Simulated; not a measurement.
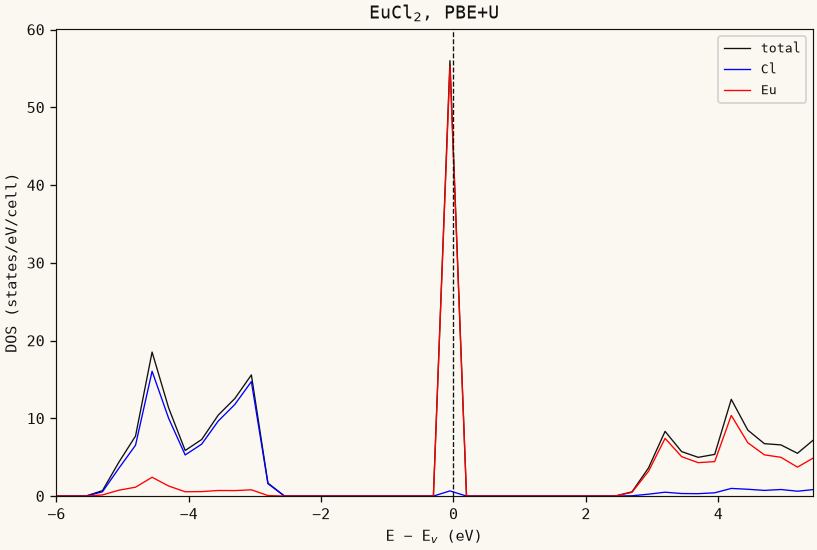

Density of states of EuCl2, space group Fm-3m (No. 225), 6 atoms in the cell, a structure borrowed from another compound. DFT with PBE, PAW plane waves, Ueff = 2.5 eV on Eu f, spin-polarised, 5×5×4 k mesh, 420 eV cutoff. Energies are counted from the top of the valence band. The partial curves are projected on Löwdin-orthogonalised atomic shells.

There is a gap; over the k points computed it is 2.43 eV. By projected weight, the top eV of the valence band is Eu almost alone; the bottom eV of the conduction band is Eu almost alone.

The structure was built from a prototype or by substitution, so it need not be a known phase. Spin-orbit coupling is left out, which matters for Eu.

Time and hardware: the run behind this (6 atoms in its input) took 46 s of wall time on one thread (processor not recorded). The program was a development build.
